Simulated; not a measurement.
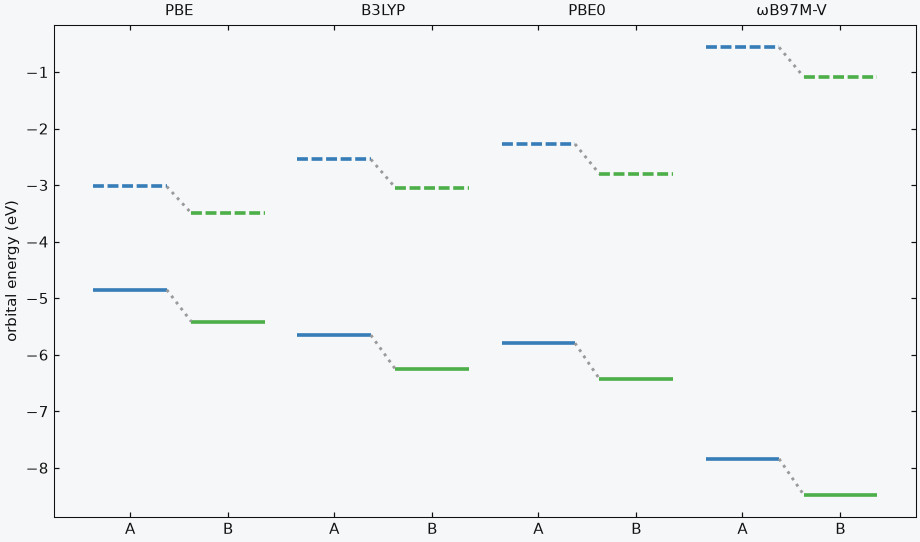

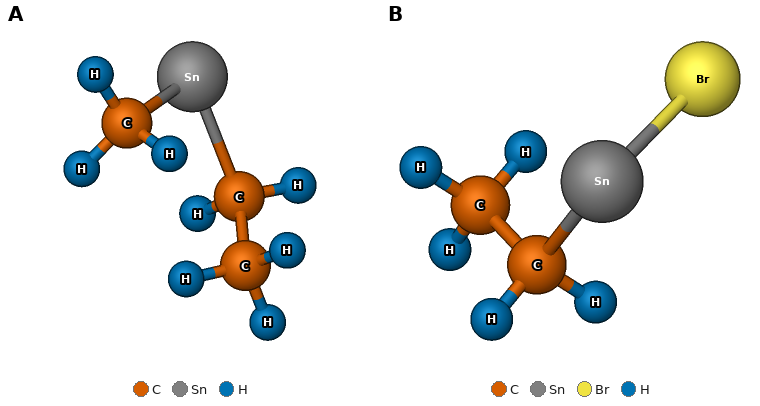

One change: A, C₃H₈Sn (SMILES C[CH2][Sn][CH3]), becomes B, C₂H₅BrSn (SMILES C[CH2][Sn][Br]). CH₃ on Sn is replaced by Br. HOMO (solid) and LUMO (dashed) computed in def2-TZVPP at PBE0-D4/def2-TZVP geometries, both minima by their frequencies, gas phase.

### What does the change do to HOMO and LUMO?

PBE: the HOMO falls by 0.56 eV, the LUMO falls by 0.47 eV, and the separation goes from 1.83 to 1.92 eV. B3LYP: the HOMO falls by 0.60 eV, the LUMO falls by 0.50 eV, and the separation goes from 3.11 to 3.21 eV. PBE0: the HOMO falls by 0.63 eV, the LUMO falls by 0.53 eV, and the separation goes from 3.52 to 3.63 eV. ωB97M-V: the HOMO falls by 0.63 eV, the LUMO falls by 0.52 eV, and the separation goes from 7.28 to 7.39 eV.

### Do the functionals agree on the effect?

They agree on the direction for both levels; the HOMO shift lies between −0.63 and −0.56 eV and the LUMO shift between −0.53 and −0.47 eV, while the separations themselves differ by up to 5.5 eV between functionals.

Caveats: core potentials past krypton; spin-orbit coupling is left out, and with Sn it can shift these values; one conformer of each flexible molecule.
